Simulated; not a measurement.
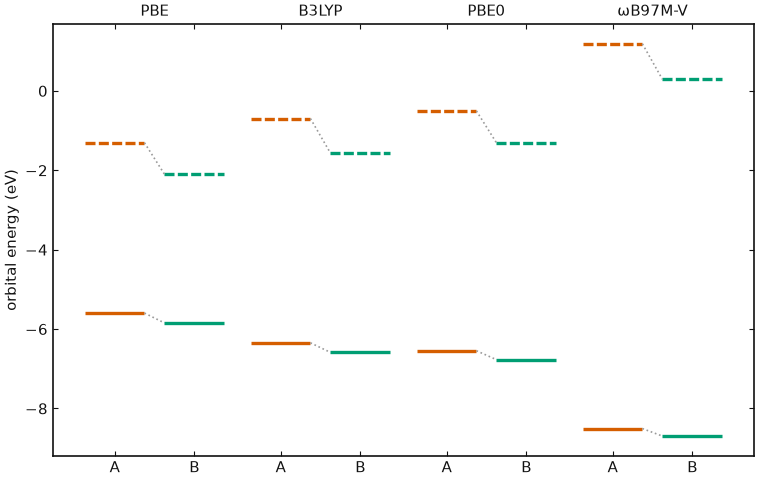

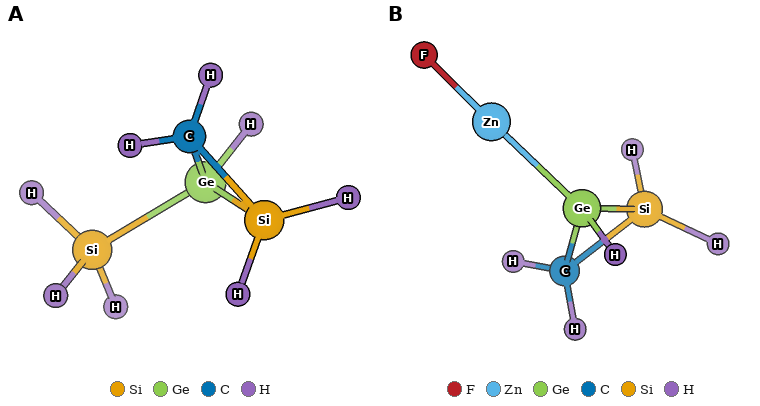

One change: A, CH₈GeSi₂ (SMILES [SiH3][Ge@H]1[CH2][SiH2]1), becomes B, CH₅FGeSiZn (SMILES [F][Zn][Ge@H]1[CH2][SiH2]1). SiH₃ on Ge is replaced by ZnF (bound through Zn). HOMO (solid) and LUMO (dashed) computed in def2-TZVPP at PBE0-D4/def2-TZVP geometries, both minima by their frequencies, gas phase. Empty levels above zero depend strongly on the basis.

What does the change do to HOMO and LUMO?

PBE: the HOMO falls by 0.25 eV, the LUMO falls by 0.79 eV, and the separation goes from 4.29 to 3.75 eV. B3LYP: the HOMO falls by 0.24 eV, the LUMO falls by 0.87 eV, and the separation goes from 5.65 to 5.02 eV. PBE0: the HOMO falls by 0.22 eV, the LUMO falls by 0.80 eV, and the separation goes from 6.04 to 5.47 eV. ωB97M-V: the HOMO falls by 0.19 eV, the LUMO falls by 0.89 eV, and the separation goes from 9.69 to 8.99 eV.

Do the functionals agree on the effect?

They agree on the direction for both levels; the HOMO shift lies between −0.25 and −0.19 eV and the LUMO shift between −0.89 and −0.79 eV, while the separations themselves differ by up to 5.4 eV between functionals.

Known limits of this run: one conformer of each flexible molecule.
